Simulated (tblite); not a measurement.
## Geometry relaxation of C10H38F4Mg8O4Se11 (part 1 of 3)

System: C10H38F4Mg8O4Se11.
Method: GFN1-xTB geometry optimisation, gas phase (tblite 0.8.0).

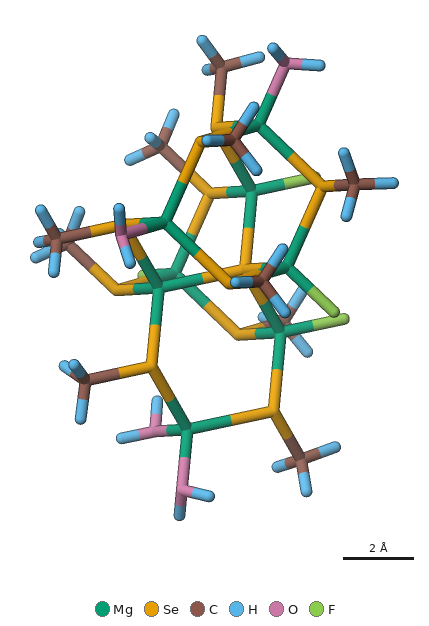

The structure as given in the input (stick view, seen at an oblique angle). Sticks mark near contacts.

### Input
```
{"job": {"kind": "relax", "xc": "GFN1-xTB", "basis": "xTB"}, "charge": 0, "multiplicity": 1}
Mg    -2.879900     0.117900     1.041900
Mg    -2.888000     2.526800    -2.364000
Mg    -0.797200    -1.084900    -2.356100
Mg     1.279400     0.124100     1.037300
Mg     3.361500    -3.488400     1.046900
Mg    -0.805700    -1.083100     4.441500
Mg    -0.802300    -3.485500     1.040200
Mg     1.283500     2.526900    -2.355600
Se    -2.882100     0.117600     3.593600
Se    -2.887600     2.523400     0.195000
Se    -0.804500    -1.083800     0.191300
Se    -2.887300     0.117700    -3.207200
Se    -0.805800     3.727200    -3.202200
Se     1.282300     0.119100    -3.209900
Se     3.360300    -1.077500     0.193600
Se     1.278200     0.120300     3.600300
Se     1.280500     2.526100     0.194300
Se     1.279000    -4.692900     0.192400
Se    -0.803000    -3.485400     3.596500
C     -0.799600     3.727400    -5.164500
H     -0.616900     2.701400    -5.535500
H     -0.006000     4.405100    -5.537200
H     -1.784000     4.083000    -5.530400
C      2.876200     3.443900     0.845200
H      2.914100     3.394600     1.955100
H      2.842200     4.510400     0.533700
H      3.785700     2.966600     0.423900
C      4.962200    -0.158100     0.847900
H      5.227700     0.662300     0.146400
H      5.806700    -0.877100     0.911800
H      4.765300     0.263200     1.852000
C     -2.886700     0.121000    -5.167000
H     -3.073600     1.148700    -5.538900
H     -3.679900    -0.558700    -5.533300
H     -1.898600    -0.230400    -5.540300
C     -4.484600     3.450400     0.843800
H     -5.387100     3.005200     0.371100
H     -4.422000     4.527300     0.583500
H     -4.550900     3.333800     1.948500
C      1.275300     0.123100    -5.166000
H      0.295000     0.469200    -5.533200
H      1.473700    -0.914900    -5.533300
H      2.082200     0.797800    -5.540600
C      1.282700    -6.537900     0.844900
H      1.545900    -6.547500     1.925200
H      2.018700    -7.130700     0.270100
H      0.272500    -6.976600     0.713000
C     -2.885100     1.970200     4.249600
H     -2.468200     2.636700     3.465600
H     -2.258900     2.037100     5.164000
H     -3.924700     2.268700     4.487400
C      1.286700     1.968900     4.247000
H      2.318600     2.356000     4.256900
H      0.861700     1.994600     5.272800
H      0.656800     2.595100     3.580600
C     -2.403200    -4.408200     4.247900
H     -3.293600    -4.003600     3.740900
H     -2.490800    -4.255800     5.342400
H     -2.320100    -5.495800     4.029900
O      4.961900    -4.409200     0.389200
H      5.250000    -5.109800     1.024600
H      4.797400    -4.845300    -0.482300
O      3.364200    -3.486500     3.004300
H      4.159600    -3.023400     3.361000
H      2.570800    -3.023600     3.361900
O     -4.490000     3.450000    -3.009100
H     -4.242200     4.233100    -3.564400
H     -5.039400     2.847300    -3.557300
O      2.876400     3.442900    -3.015400
H      3.434500     2.845600    -3.557300
H      2.638800     4.226000    -3.559900
F     -2.331000    -4.372400     0.422800
F     -4.409700    -0.763200     0.424400
F     -0.802000    -1.077700     6.315600
F     -0.797700    -2.845400    -2.984100
```

The first line tells a small driver script what to run in tblite; the rest is the geometry in Å.

Launch command:
```bash
OMP_NUM_THREADS=8 python <driver script> task.json out
```

### The program's output
```
step      E/eV     max force
  0   -3377.92504    2.077
  1   -3378.49700    1.816
  2   -3378.86780    1.431
  3   -3379.16467    0.926
  4   -3379.39163    0.691
  5   -3379.51213    0.756
  6   -3379.62660    0.706
  7   -3379.73768    0.533
  8   -3379.83276    0.473
  9   -3379.90079    0.399
 10   -3379.95596    0.378
 11   -3380.00972    0.398
 12   -3380.06467    0.345
 13   -3380.11808    0.389
 14   -3380.17735    0.460
 15   -3380.24049    0.392
 16   -3380.29553    0.303
 17   -3380.33700    0.243
 18   -3380.36841    0.232
 19   -3380.39523    0.236
 20   -3380.41903    0.203
 21   -3380.43988    0.278
 22   -3380.45484    0.414
 23   -3380.47938    0.245
 24   -3380.50171    0.236
 25   -3380.51904    0.226
 26   -3380.53860    0.215
 27   -3380.56015    0.222
 28   -3380.58190    0.183
 29   -3380.59624    0.179
 30   -3380.60746    0.181
 31   -3380.62366    0.225
 32   -3380.64474    0.251
 33   -3380.66800    0.315
 34   -3380.69301    0.349
 35   -3380.72123    0.297
 36   -3380.76012    0.397
 37   -3380.80407    0.383
 38   -3380.84421    0.448
 39   -3380.87491    0.431
 40   -3380.90325    0.293
 41   -3380.93193    0.303
 42   -3380.95262    0.289
 43   -3380.97003    0.317
 44   -3380.98938    0.260
 45   -3381.01282    0.271
 46   -3381.03594    0.219
 47   -3381.05235    0.204
 48   -3381.06710    0.176
 49   -3381.08600    0.263
 50   -3381.11036    0.323
 51   -3381.13215    0.246
 52   -3381.15156    0.333
 53   -3381.17044    0.221
 54   -3381.20430    0.298
 55   -3381.22993    0.367
 56   -3381.26165    0.351
 57   -3381.29444    0.296
 58   -3381.32946    0.286
 59   -3381.36222    0.436
 60   -3381.39693    0.441
 61   -3381.42748    0.406
 62   -3381.45226    0.292
 63   -3381.47944    0.274
 64   -3381.50748    0.327
 65   -3381.53460    0.264
 66   -3381.55807    0.231
 67   -3381.58443    0.238
 68   -3381.61419    0.315
 69   -3381.64476    0.339
 70   -3381.66935    0.231
 71   -3381.69032    0.200
 72   -3381.71169    0.279
 73   -3381.73557    0.268
 74   -3381.75675    0.273
 75   -3381.77579    0.228
 76   -3381.79129    0.187
 77   -3381.80808    0.183
 78   -3381.82552    0.233
 79   -3381.84446    0.313
 80   -3381.86236    0.214
 81   -3381.88100    0.214
 82   -3381.90409    0.296
 83   -3381.93198    0.324
 84   -3381.96596    0.366
 85   -3381.99342    0.230
 86   -3382.01901    0.665
 87   -3382.04243    0.324
 88   -3382.06781    0.453
 89   -3382.09808    0.424
 90   -3382.11875    0.337
 91   -3382.13547    0.205
 92   -3382.14788    0.204
 93   -3382.15990    0.240
 94   -3382.17260    0.227
 95   -3382.18463    0.197
 96   -3382.19706    0.214
 97   -3382.20902    0.160
 98   -3382.22185    0.171
 99   -3382.23387    0.211
100   -3382.24734    0.184
101   -3382.26116    0.151
102   -3382.27344    0.160
103   -3382.28339    0.235
104   -3382.29094    0.188
105   -3382.30005    0.264
106   -3382.31088    0.184
107   -3382.32459    0.184
108   -3382.33455    0.156
109   -3382.34473    0.183
110   -3382.35271    0.158
111   -3382.36090    0.176
112   -3382.36924    0.177
113   -3382.37976    0.181
114   -3382.38947    0.240
115   -3382.39972    0.204
116   -3382.40976    0.214
117   -3382.42005    0.213
118   -3382.43267    0.143
119   -3382.44678    0.245
120   -3382.45768    0.262
121   -3382.46741    0.150
122   -3382.47680    0.247
123   -3382.48719    0.223
124   -3382.49749    0.185
125   -3382.50604    0.333
126   -3382.51462    0.217
127   -3382.52376    0.251
128   -3382.53335    0.272
129   -3382.54268    0.177
130   -3382.55020    0.162
131   -3382.55596    0.126
132   -3382.56116    0.195
133   -3382.56691    0.155
134   -3382.57310    0.173
135   -3382.57896    0.173
136   -3382.58416    0.129
137   -3382.58974    0.134
138   -3382.59600    0.117
139   -3382.60243    0.155
140   -3382.60831    0.156
141   -3382.61419    0.133
142   -3382.62042    0.122
143   -3382.62735    0.127
144   -3382.63424    0.151
145   -3382.64116    0.168
146   -3382.64822    0.188
147   -3382.65750    0.187
148   -3382.66648    0.253
149   -3382.67467    0.228
150   -3382.68306    0.269
151   -3382.69362    0.185
152   -3382.70470    0.367
153   -3382.71303    0.425
154   -3382.72435    0.284
155   -3382.73457    0.204
156   -3382.74708    0.215
157   -3382.76408    0.251
158   -3382.78767    0.400
159   -3382.80976    0.259
160   -3382.81049    1.089
161   -3382.83664    0.194
162   -3382.84647    0.294
163   -3382.87082    0.244
164   -3382.89031    0.389
165   -3382.90819    0.425
166   -3382.92732    0.486
167   -3382.94640    0.329
168   -3382.96172    0.587
169   -3382.97987    0.557
170   -3383.00293    0.194
171   -3383.03355    0.361
172   -3383.05400    0.188
173   -3383.06958    0.397
174   -3383.09127    0.225
175   -3383.11589    0.213
176   -3383.13501    0.240
177   -3383.15143    0.187
178   -3383.16589    0.238
179   -3383.17596    0.156
180   -3383.18624    0.310
181   -3383.19622    0.212
182   -3383.20676    0.207
183   -3383.21422    0.159
184   -3383.22201    0.138
185   -3383.22894    0.158
186   -3383.23568    0.143
187   -3383.24291    0.144
188   -3383.25019    0.156
189   -3383.25688    0.115
190   -3383.26326    0.121
191   -3383.27012    0.163
192   -3383.27749    0.183
193   -3383.28442    0.186
194   -3383.28989    0.142
195   -3383.29478    0.120
196   -3383.30012    0.138
197   -3383.30559    0.117
198   -3383.31039    0.108
199   -3383.31525    0.108
200   -3383.32000    0.112
201   -3383.32470    0.100
202   -3383.32900    0.104
203   -3383.33285    0.113
204   -3383.33644    0.101
205   -3383.34001    0.108
206   -3383.34346    0.107
207   -3383.34676    0.087
208   -3383.35016    0.103
209   -3383.35380    0.111
210   -3383.35736    0.111
211   -3383.36041    0.083
212   -3383.36297    0.067
213   -3383.36529    0.084
214   -3383.36755    0.107
215   -3383.36981    0.099
216   -3383.37206    0.069
217   -3383.37435    0.070
218   -3383.37677    0.097
219   -3383.37931    0.083
220   -3383.38178    0.082
221   -3383.38404    0.078
222   -3383.38611    0.082
223   -3383.38813    0.095
224   -3383.39014    0.066
225   -3383.39212    0.076
226   -3383.39396    0.060
227   -3383.39572    0.078
228   -3383.39752    0.077
229   -3383.39939    0.086
230   -3383.40112    0.071
231   -3383.40263    0.057
232   -3383.40404    0.057
233   -3383.40552    0.089
234   -3383.40708    0.090
235   -3383.40864    0.051
236   -3383.41008    0.060
237   -3383.41145    0.069
238   -3383.41281    0.080
239   -3383.41419    0.065
240   -3383.41564    0.064
241   -3383.41723    0.059
242   -3383.41892    0.068
243   -3383.42069    0.065
244   -3383.42245    0.076
245   -3383.42427    0.062
246   -3383.42611    0.074
247   -3383.42785    0.067
248   -3383.42940    0.080
249   -3383.43089    0.081
250   -3383.43250    0.064
251   -3383.43443    0.074
252   -3383.43627    0.074
253   -3383.43818    0.080
254   -3383.43999    0.059
255   -3383.44178    0.065
256   -3383.44348    0.071
257   -3383.44527    0.056
258   -3383.44723    0.078
259   -3383.44928    0.106
260   -3383.45116    0.081
261   -3383.45271    0.049
262   -3383.45400    0.058
263   -3383.45530    0.066
264   -3383.45671    0.075
265   -3383.45802    0.051
266   -3383.45947    0.056
267   -3383.46098    0.079
268   -3383.46258    0.072
269   -3383.46422    0.070
270   -3383.46578    0.066
271   -3383.46722    0.052
272   -3383.46871    0.061
273   -3383.47038    0.073
274   -3383.47213    0.074
275   -3383.47375    0.068
276   -3383.47516    0.059
277   -3383.47659    0.057
278   -3383.47834    0.064
279   -3383.48038    0.079
280   -3383.48221    0.070
281   -3383.48383    0.079
282   -3383.48524    0.050
283   -3383.48671    0.048
284   -3383.48819    0.061
285   -3383.48970    0.066
286   -3383.49096    0.050
287   -3383.49204    0.049
288   -3383.49302    0.048
289   -3383.49436    0.053
290   -3383.49576    0.073
291   -3383.49744    0.073
292   -3383.49889    0.054
293   -3383.50009    0.049
294   -3383.50117    0.051
295   -3383.50233    0.051
296   -3383.50350    0.052
297   -3383.50456    0.055
298   -3383.50552    0.048
299   -3383.50657    0.052
300   -3383.50779    0.077
301   -3383.50907    0.052
302   -3383.51004    0.064
303   -3383.51100    0.062
304   -3383.51213    0.043
305   -3383.51309    0.050
306   -3383.51407    0.042
307   -3383.51492    0.035
308   -3383.51573    0.037
309   -3383.51647    0.049
310   -3383.51716    0.048
311   -3383.51781    0.038
312   -3383.51849    0.048
313   -3383.51919    0.042
314   -3383.51995    0.040
315   -3383.52077    0.069
316   -3383.52156    0.034
317   -3383.52224    0.048
318   -3383.52282    0.039
319   -3383.52343    0.038
320   -3383.52416    0.036
321   -3383.52506    0.046
322   -3383.52602    0.043
323   -3383.52688    0.047
324   -3383.52761    0.044
325   -3383.52829    0.042
326   -3383.52891    0.051
327   -3383.52947    0.056
328   -3383.52997    0.058
329   -3383.53048    0.036
330   -3383.53105    0.041
331   -3383.53169    0.040
332   -3383.53239    0.040
333   -3383.53315    0.053
334   -3383.53395    0.035
335   -3383.53475    0.037
336   -3383.53545    0.041
337   -3383.53611    0.034
338   -3383.53679    0.040
339   -3383.53760    0.032
340   -3383.53818    0.034
341   -3383.53880    0.034
342   -3383.53940    0.031
343   -3383.54013    0.039
344   -3383.54093    0.036
345   -3383.54170    0.035
346   -3383.54232    0.036
347   -3383.54289    0.029
348   -3383.54346    0.029
349   -3383.54403    0.042
350   -3383.54452    0.059
351   -3383.54509    0.050
352   -3383.54583    0.046
353   -3383.54660    0.038
354   -3383.54740    0.036
355   -3383.54825    0.040
356   -3383.54901    0.036
357   -3383.54973    0.035
358   -3383.55041    0.035
359   -3383.55110    0.032
360   -3383.55174    0.045
361   -3383.55233    0.041
362   -3383.55286    0.039
363   -3383.55342    0.038
364   -3383.55407    0.039
365   -3383.55473    0.037
366   -3383.55542    0.043
367   -3383.55610    0.036
368   -3383.55675    0.032
369   -3383.55738    0.039
370   -3383.55801    0.046
371   -3383.55864    0.051
372   -3383.55925    0.035
373   -3383.55978    0.035
374   -3383.56026    0.047
375   -3383.56077    0.038
376   -3383.56140    0.030
377   -3383.56190    0.032
378   -3383.56232    0.029
379   -3383.56271    0.034
380   -3383.56311    0.030
381   -3383.56351    0.026
382   -3383.56385    0.026
383   -3383.56412    0.022
384   -3383.56437    0.022
385   -3383.56462    0.020
386   -3383.56488    0.025
387   -3383.56514    0.025
388   -3383.56542    0.026
389   -3383.56572    0.022
390   -3383.56603    0.021
391   -3383.56630    0.020
392   -3383.56653    0.015
```

Time and hardware: the GFN1-xTB geometry optimisation behind this (75 atoms in its input) needed 38 s of wall time on 8 threads of Arm Neoverse V2, with a peak memory of 0.15 GiB. The host was shared with other jobs.
